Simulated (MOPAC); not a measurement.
# Run report: C₄H₃B, frequency calculation (part 1 of 2)

The run: frequency calculation of C₄H₃B. Method and program: PM7, closed shell, dispersion built in (MOPAC 23.2.5).

The geometry was optimised with PM7.

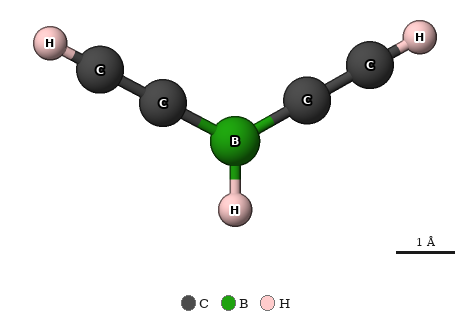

**Figure 1.** The input geometry (ball-and-stick view, seen at a tilt). Bond lengths as drawn: B–C 1.48 Å, B–H 1.19 Å, C–C 1.29 Å and C–H 1.02 Å.

Key numbers:

| quantity | value |
| --- | --- |
| outcome | converged |
| heat of formation | 108.46 kcal/mol |
| basis functions | 23 |
| zero-point energy | 0.046927 hartree |
| wavenumbers, lowest and highest | 111 and 2837 cm⁻¹ |
| hardware | 1 thread of Arm Neoverse N1, 90 GiB of memory available, shared host |
| peak memory | 0.12 GiB |

Remarks:

MOPAC's energies along a path are heats of formation.

Input (run.mop):
```
PM7 ISOTOPE THERMO(300,900,200) FORCE AUX(PRECISION=6) T=10M THREADS=1
C4H3B frequencies
C#CBC#C
C 0.080752 1 2.025834 1 1.449530 1
C 0.400371 1 0.998593 1 0.739163 1
B 0.768642 1 -0.179612 1 -0.075944 1
C -0.192144 1 -1.040106 1 -0.800174 1
C -1.030716 1 -1.785736 1 -1.434893 1
H -0.169840 1 2.840095 1 2.013220 1
H 1.926674 1 -0.451460 1 -0.158017 1
H -1.695547 1 -2.375876 1 -1.938274 1
```

Launch command:
```bash
mopac run.mop
```

What the program printed:
```
MOPAC v23.2.5
PM7 CALCULATION RESULTS

 *  PM7        - The PM7 Hamiltonian to be used
 *  FORCE      - FORCE CALCULATION SPECIFIED
 *  THREADS=1  - MULTI-THREADING NOT USED
 *  AUX        - OUTPUT AUXILIARY INFORMATION
 *  ISOTOPE    - SAVE THE FORCE MATRIX FOR USE LATER
 *  THERMO     - THERMODYNAMIC QUANTITIES TO BE CALCULATED
PM7 ISOTOPE THERMO(300,900,200) FORCE AUX(PRECISION=6) T=10M THREADS=1
 C4H3B frequencies
 C#CBC#C
   ATOM   CHEMICAL          X               Y               Z
  NUMBER   SYMBOL      (ANGSTROMS)     (ANGSTROMS)     (ANGSTROMS)

     1       C          0.08075200  *   2.02583400  *   1.44953000  *
     2       C          0.40037100  *   0.99859300  *   0.73916300  *
     3       B          0.76864200  *  -0.17961200  *  -0.07594400  *
     4       C         -0.19214400  *  -1.04010600  *  -0.80017400  *
     5       C         -1.03071600  *  -1.78573600  *  -1.43489300  *
     6       H         -0.16984000  *   2.84009500  *   2.01322000  *
     7       H          1.92667400  *  -0.45146000  *  -0.15801700  *
     8       H         -1.69554700  *  -2.37587600  *  -1.93827400  *

          CARTESIAN COORDINATES

    NO.       ATOM           X           Y           Z

     1         C          0.0808      2.0258      1.4495
     2         C          0.4004      0.9986      0.7392
     3         B          0.7686     -0.1796     -0.0759
     4         C         -0.1921     -1.0401     -0.8002
     5         C         -1.0307     -1.7857     -1.4349
     6         H         -0.1698      2.8401      2.0132
     7         H          1.9267     -0.4515     -0.1580
     8         H         -1.6955     -2.3759     -1.9383

           Empirical Formula: C4 H3 B  =     8 atoms

      MOLECULAR POINT GROUP   :   C2v

      RHF CALCULATION, NO. OF DOUBLY OCCUPIED LEVELS = 11

          HEAT OF FORMATION =     108.457226 KCALS/MOLE

          CARTESIAN COORDINATE DERIVATIVES

   NUMBER  ATOM         X            Y            Z

     1       C      0.056418    -0.198926    -0.081523
     2       C     -0.033925     0.129235    -0.018248
     3       B      0.013291    -0.132017     0.063965
     4       C      0.123060    -0.030378     0.099188
     5       C     -0.045399     0.033074     0.018327
     6       H      0.070905     0.114807     0.045986
     7       H     -0.117743     0.061005    -0.059557
     8       H     -0.066610     0.023197    -0.068140

 DIPOLE           X         Y         Z       TOTAL
 POINT-CHG.     0.263     0.495     0.127     0.575
 HYBRID        -0.303    -0.561    -0.149     0.654
 SUM           -0.040    -0.065    -0.022     0.079

          GRADIENT NORM =   0.41201

          MOLECULAR WEIGHT =   61.88

          ROTATIONAL CONSTANTS IN CM(-1)

          A =    0.90378026   B =    0.08078048   C =    0.07415277

           PRINCIPAL MOMENTS OF INERTIA IN UNITS OF 10**(-40)*GRAM-CM**2

          A =       30.9730   B =      346.5286   C =      377.5011

          ORIENTATION OF MOLECULE IN FORCE CALCULATION

    NO.       ATOM         X         Y         Z

     1          C      -2.3979    0.6837    0.1871
     2          C      -1.1087    0.6837    0.1871
     3          B       0.3705    0.6853    0.1871
     4          C       1.2171   -0.4854   -0.1306
     5          C       1.9530   -1.5056   -0.4128
     6          H      -3.4194    0.6863    0.1881
     7          H       0.9195    1.7083    0.4588
     8          H       2.5358   -2.3141   -0.6372

    FIRST DERIVATIVES WILL BE USED IN THE CALCULATION OF SECOND DERIVATIVES

          ESTIMATED TIME TO COMPLETE CALCULATION =        0.19 SECONDS

    FOR POINT-GROUP C2v  THERE ARE   4 UNIQUE SYMMETRY FUNCTIONS.

 STEP:   1 TIME =     0.01 SECS, INTEGRAL =      0.01 TIME LEFT:    599.99
 STEP:   2 TIME =     0.00 SECS, INTEGRAL =      0.01 TIME LEFT:    599.98
 STEP:   3 TIME =     0.00 SECS, INTEGRAL =      0.02 TIME LEFT:    599.98
 STEP:   4 TIME =     0.00 SECS, INTEGRAL =      0.02 TIME LEFT:    599.98
 STEP:   5 TIME =     0.00 SECS, INTEGRAL =      0.02 TIME LEFT:    599.97
 STEP:   6 TIME =     0.00 SECS, INTEGRAL =      0.03 TIME LEFT:    599.97
 STEP:   7 TIME =     0.00 SECS, INTEGRAL =      0.03 TIME LEFT:    599.96
 STEP:   8 TIME =     0.00 SECS, INTEGRAL =      0.04 TIME LEFT:    599.96
 STEP:   9 TIME =     0.00 SECS, INTEGRAL =      0.04 TIME LEFT:    599.96
 STEP:  10                       INTEGRAL =      0.04 TIME LEFT:    599.96
 STEP:  11                       INTEGRAL =      0.04 TIME LEFT:    599.96
 STEP:  12                       INTEGRAL =      0.04 TIME LEFT:    599.96
 STEP:  13                       INTEGRAL =      0.04 TIME LEFT:    599.96
 STEP:  14                       INTEGRAL =      0.04 TIME LEFT:    599.96
 STEP:  15                       INTEGRAL =      0.04 TIME LEFT:    599.96
 STEP:  16 TIME =     0.00 SECS, INTEGRAL =      0.04 TIME LEFT:    599.95
 STEP:  17 TIME =     0.00 SECS, INTEGRAL =      0.05 TIME LEFT:    599.95
 STEP:  18 TIME =     0.00 SECS, INTEGRAL =      0.05 TIME LEFT:    599.95
 STEP:  19 TIME =     0.00 SECS, INTEGRAL =      0.05 TIME LEFT:    599.94
 STEP:  20 TIME =     0.00 SECS, INTEGRAL =      0.06 TIME LEFT:    599.94
 STEP:  21 TIME =     0.00 SECS, INTEGRAL =      0.06 TIME LEFT:    599.93
 STEP:  22                       INTEGRAL =      0.06 TIME LEFT:    599.93
 STEP:  23                       INTEGRAL =      0.06 TIME LEFT:    599.93
 STEP:  24                       INTEGRAL =      0.06 TIME LEFT:    599.93

(To convert to Hartree/Bohr^2, multiply by (10^(-21) x N x a0^2)/(4.184 x 627.51) =  0.0642)

           FORCE MATRIX IN MILLIDYNES/ANGSTROM

                  C  1       C  2       B  3       C  4       C  5       H  6
 ------------------------------------------------------------------------------
     C    1  17.082588
     C    2  12.412985  17.192212
     B    3   0.684304   3.965745   9.921878
     C    4   0.013122   0.407349   3.966468  17.192212
     C    5   0.006229   0.013286   0.684259  12.412985  17.082588
     H    6   4.010688   0.419796   0.120851   0.024120   0.001057   4.393157
     H    7   0.010470   0.395993   3.358785   0.395073   0.010564   0.012381
     H    8   0.001066   0.024341   0.121606   0.419099   4.010505   0.004681

                  H  7       H  8
 ------------------------------
     H    7   3.823280
     H    8   0.012521   4.393157

          HEAT OF FORMATION =     108.457226 KCALS/MOLE

          ZERO POINT ENERGY      29.447 KCAL/MOL

           NORMAL COORDINATE ANALYSIS (Total motion = 1 Angstrom)

   Root No.       1         2         3         4         5         6         7         8

                 1 A1      1 B1      1 A2      1 B2      2 A1      2 B1      3 A1      2 B2

                 111.5     272.8     291.9     308.5     487.3     629.6     791.1     792.7

           1   -0.0464    0.0000   -0.0000    0.0120   -0.0831    0.0000    0.0168   -0.0025
           2    0.1116   -0.0126    0.0185   -0.0600   -0.0314   -0.0034   -0.0537   -0.0556
           3    0.0306    0.0460   -0.0678   -0.0162   -0.0087    0.0124   -0.0147   -0.0152
           4   -0.0460   -0.0000    0.0001    0.0115   -0.0741   -0.0000    0.0125   -0.0017
           5   -0.0274    0.0234   -0.0485    0.1446    0.1630    0.0196    0.0230    0.0178
           6   -0.0075   -0.0855    0.1775    0.0395    0.0445   -0.0718    0.0063    0.0049
           7   -0.0464    0.0000   -0.0000    0.0071   -0.0332    0.0001   -0.0141    0.0019
           8   -0.0858   -0.0067   -0.0001   -0.0035   -0.0615   -0.0474   -0.0260   -0.0009
           9   -0.0235    0.0246    0.0002   -0.0012   -0.0165    0.1736   -0.0071   -0.0002
          10    0.0030   -0.0000   -0.0001   -0.1163    0.1810   -0.0000    0.0124   -0.0160
          11   -0.0520    0.0233    0.0485   -0.0918    0.0346    0.0196    0.0231   -0.0089
          12   -0.0142   -0.0855   -0.1775   -0.0251    0.0094   -0.0718    0.0063   -0.0024
          13    0.1214    0.0000    0.0000    0.0579    0.0208    0.0000   -0.0553    0.0459
          14    0.0272   -0.0126   -0.0184    0.0248   -0.0836   -0.0034   -0.0174    0.0338
          15    0.0075    0.0460    0.0675    0.0068   -0.0229    0.0124   -0.0047    0.0092
          16   -0.0461    0.0000   -0.0001    0.0116   -0.0848    0.0000    0.0186   -0.0016
          17    0.2103   -0.0370    0.0647   -0.1793   -0.1321   -0.0119    0.3723    0.3991
          18    0.0576    0.1353   -0.2370   -0.0487   -0.0364    0.0438    0.1016    0.1089
          19   -0.0446    0.0001   -0.0000    0.1705   -0.0271   -0.0002   -0.0124    0.0160
          20   -0.0824   -0.1110   -0.0001   -0.0857   -0.0502    0.1461   -0.0229   -0.0081
          21   -0.0228    0.4064    0.0006   -0.0240   -0.0131   -0.5352   -0.0063   -0.0021
          22    0.2053    0.0001    0.0001    0.1590   -0.0638    0.0000    0.3059   -0.3402
          23    0.0839   -0.0370   -0.0646    0.0934   -0.1427   -0.0119    0.2277   -0.2271
          24    0.0230    0.1354    0.2366    0.0256   -0.0392    0.0437    0.0621   -0.0619

   Root No.       9        10        11        12        13        14        15        16

                 4 A1      2 A2      3 B1      3 B2      4 B2      5 A1      5 B2      6 A1

                 838.4     868.3     869.2     897.7    1211.4    1962.2    1969.6    2623.7

           1   -0.0835   -0.0000   -0.0000   -0.0368   -0.0937   -0.1212   -0.1133    0.0005
           2   -0.0114    0.0159    0.0156    0.0039   -0.0008    0.0001   -0.0000   -0.0001
           3   -0.0030   -0.0582   -0.0571    0.0011   -0.0002    0.0000    0.0000    0.0001
           4   -0.0582    0.0000    0.0000   -0.0228   -0.0312    0.1639    0.1588   -0.0019
           5   -0.0237   -0.0062   -0.0057   -0.0323    0.0132   -0.0008    0.0004   -0.0021
           6   -0.0065    0.0227    0.0210   -0.0088    0.0036   -0.0002    0.0000   -0.0006
           7    0.0850   -0.0000    0.0000    0.0221    0.2631   -0.0112   -0.0497   -0.0363
           8    0.1573    0.0000   -0.0019   -0.0111   -0.1324   -0.0208    0.0250   -0.0669
           9    0.0428   -0.0001    0.0071   -0.0030   -0.0363   -0.0055    0.0067   -0.0186
          10    0.0131   -0.0000    0.0000    0.0144   -0.0291   -0.0945    0.0905   -0.0007
          11   -0.0596    0.0062   -0.0057    0.0366    0.0172    0.1292   -0.1259   -0.0027
          12   -0.0163   -0.0227    0.0210    0.0100    0.0047    0.0353   -0.0344   -0.0008
          13    0.0382    0.0000   -0.0000   -0.0244   -0.0529    0.0694   -0.0648   -0.0003
          14   -0.0726   -0.0159    0.0156    0.0269    0.0745   -0.0959    0.0896    0.0003
          15   -0.0198    0.0583   -0.0571    0.0073    0.0204   -0.0264    0.0246    0.0003
          16   -0.0877    0.0001    0.0001   -0.0389   -0.1036   -0.1985   -0.1914    0.0094
          17    0.1461   -0.1096   -0.1081    0.0036   -0.0194   -0.0006    0.0003   -0.0005
          18    0.0400    0.4014    0.3961    0.0010   -0.0053   -0.0002    0.0002    0.0002
          19    0.0791   -0.0000   -0.0000    0.6576   -0.2097   -0.0039   -0.0151    0.4143
          20    0.1463    0.0000    0.0025   -0.3309    0.1055   -0.0075    0.0077    0.7665
          21    0.0397   -0.0001   -0.0092   -0.0905    0.0288   -0.0016    0.0018    0.2084
          22    0.1744   -0.0001    0.0001   -0.0253   -0.0428    0.1129   -0.1098   -0.0056
          23    0.0143    0.1095   -0.1082    0.0287    0.0931   -0.1574    0.1511    0.0072
          24    0.0039   -0.4012    0.3962    0.0077    0.0255   -0.0433    0.0416    0.0023

   Root No.      17        18

                 6 B2      7 A1

                2835.5    2837.3

           1   -0.0469   -0.0465
           2    0.0001    0.0000
           3    0.0000    0.0000
           4    0.0108    0.0102
           5    0.0001   -0.0000
           6    0.0000   -0.0000
           7   -0.0015    0.0001
           8    0.0008    0.0001
           9    0.0002    0.0000
          10    0.0062   -0.0059
          11   -0.0086    0.0081
          12   -0.0024    0.0022
          13   -0.0269    0.0267
          14    0.0371   -0.0367
          15    0.0101   -0.0100
          16    0.4410    0.4392
          17   -0.0010   -0.0010
          18   -0.0004   -0.0004
          19   -0.0006   -0.0037
          20    0.0003   -0.0068
          21    0.0001   -0.0019
          22    0.2532   -0.2521
          23   -0.3483    0.3469
          24   -0.0952    0.0948

           MASS-WEIGHTED COORDINATE ANALYSIS (NORMAL COORDINATES)

   Root No.       1         2         3         4         5         6         7         8

                 1 A1      1 B1      1 A2      1 B2      2 A1      2 B1      3 A1      2 B2

                 111.5     272.8     291.9     308.5     487.3     629.6     791.1     792.7

           1   -0.1975    0.0001   -0.0001    0.0480   -0.2719    0.0000    0.0908   -0.0132
           2    0.4755   -0.0635    0.0625   -0.2408   -0.1027   -0.0131   -0.2905   -0.2929
           3    0.1303    0.2326   -0.2289   -0.0651   -0.0286    0.0481   -0.0793   -0.0800
           4   -0.1958   -0.0001    0.0002    0.0461   -0.2427   -0.0001    0.0677   -0.0087
           5   -0.1165    0.1182   -0.1637    0.5798    0.5336    0.0758    0.1246    0.0935
           6   -0.0318   -0.4328    0.5996    0.1583    0.1458   -0.2778    0.0340    0.0255
           7   -0.1876    0.0000   -0.0000    0.0271   -0.1032    0.0002   -0.0721    0.0093
           8   -0.3468   -0.0323   -0.0002   -0.0134   -0.1910   -0.1741   -0.1334   -0.0047
           9   -0.0952    0.1183    0.0006   -0.0045   -0.0513    0.6376   -0.0364   -0.0011
          10    0.0129   -0.0002   -0.0002   -0.4665    0.5926   -0.0001    0.0672   -0.0845
          11   -0.2215    0.1181    0.1637   -0.3681    0.1133    0.0758    0.1249   -0.0466
          12   -0.0606   -0.4325   -0.5995   -0.1006    0.0309   -0.2778    0.0341   -0.0127
          13    0.5173    0.0001    0.0001    0.2320    0.0682    0.0000   -0.2990    0.2414
          14    0.1159   -0.0636   -0.0623    0.0996   -0.2738   -0.0131   -0.0944    0.1781
          15    0.0318    0.2329    0.2281    0.0274   -0.0751    0.0480   -0.0257    0.0485
          16   -0.0569    0.0001   -0.0001    0.0135   -0.0805    0.0000    0.0291   -0.0024
          17    0.2596   -0.0542    0.0633   -0.2083   -0.1253   -0.0134    0.5835    0.6084
          18    0.0711    0.1984   -0.2319   -0.0565   -0.0345    0.0491    0.1593    0.1661
          19   -0.0551    0.0002   -0.0000    0.1981   -0.0257   -0.0002   -0.0194    0.0244
          20   -0.1017   -0.1627   -0.0001   -0.0995   -0.0476    0.1639   -0.0359   -0.0123
          21   -0.0281    0.5959    0.0005   -0.0279   -0.0124   -0.6002   -0.0098   -0.0033
          22    0.2533    0.0001    0.0001    0.1847   -0.0605    0.0000    0.4794   -0.5186
          23    0.1035   -0.0542   -0.0632    0.1084   -0.1353   -0.0134    0.3569   -0.3462
          24    0.0284    0.1985    0.2315    0.0297   -0.0371    0.0491    0.0973   -0.0944

   Root No.       9        10        11        12        13        14        15        16

                 4 A1      2 A2      3 B1      3 B2      4 B2      5 A1      5 B2      6 A1

                 838.4     868.3     869.2     897.7    1211.4    1962.2    1969.6    2623.7
```

The MOPAC run behind this (8 atoms in its input) took 0.1 s of wall time on one thread of Arm Neoverse N1. The machine was shared, so the time is rough.
